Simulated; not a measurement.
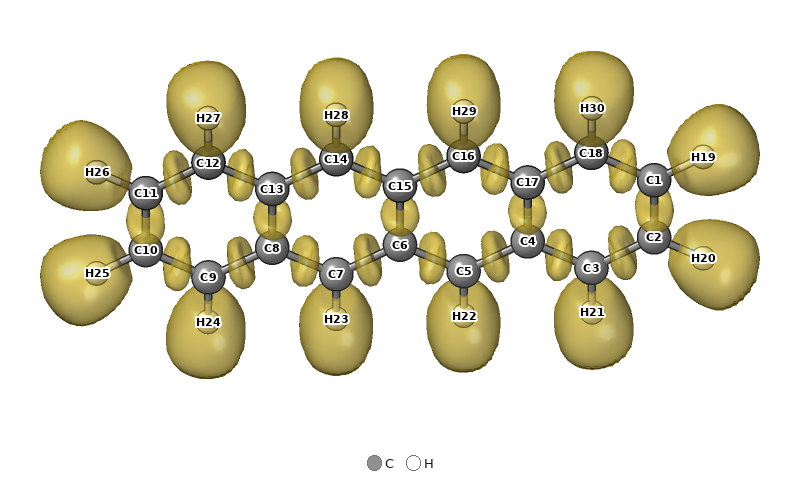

C₁₈H₁₂ (SMILES c1ccc2cc3cc4ccccc4cc3cc2c1) (charge +2). Isosurface of the ELF at 0.85 (yellow), seen at an oblique angle. Core shells and regions of very low density are left out.

Theory: DFT custom functional, Gaussian basis def2-SVP.

```xyz
30

C    -4.8642    0.9236   -0.3001
C    -4.9331   -0.4715   -0.1815
C    -3.7603   -1.2360   -0.0817
C    -2.4969   -0.6071   -0.1001
C    -1.2958   -1.3521   -0.0011
C    -0.0359   -0.7245   -0.0200
C     1.1564   -1.4661    0.0794
C     2.4254   -0.8360    0.0596
C     3.6211   -1.5793    0.1586
C     4.8638   -0.9272    0.1342
C     4.9327    0.4675    0.0114
C     3.7599    1.2321   -0.0882
C     2.4964    0.6034   -0.0665
C     1.2953    1.3485   -0.1652
C     0.0354    0.7210   -0.1447
C    -1.1569    1.4627   -0.2425
C    -2.4259    0.8327   -0.2231
C    -3.6216    1.5760   -0.3213
H    -5.7837    1.5093   -0.3768
H    -5.9060   -0.9691   -0.1663
H    -3.8256   -2.3234    0.0109
H    -1.3524   -2.4411    0.0921
H     1.1057   -2.5553    0.1740
H     3.5793   -2.6675    0.2545
H     5.7832   -1.5129    0.2115
H     5.9057    0.9648   -0.0072
H     3.8253    2.3192   -0.1833
H     1.3520    2.4374   -0.2594
H    -1.1062    2.5519   -0.3358
H    -3.5799    2.6645   -0.4142
```

Describe the localisation domains.

Answer. The ELF exceeds this value in 21 regions between bonded C–C atoms (shared pairs) and twelve regions around hydrogen nuclei. Profiles from the grid: C–C (1.40 Å): the ELF peaks at about 0.95 between the atoms (a covalent bond). C–H (1.09 Å): the ELF climbs to about 1 towards the hydrogen, as it does in any bond to H (a covalent bond by its length).

Timing: the run behind this (30 atoms in its input) took 2.9 min of wall time on 4 threads of Intel Xeon Platinum 8259CL (Skylake/Cascade Lake), with a peak memory of 2.2 GiB. The command was `dft run input.yaml --threads 4 --pin off --max-ram 10240MiB --backend cpu --events-out ev --progress --plain --runs-dir out`. The host was shared, so the time is rough. The program was a development build.
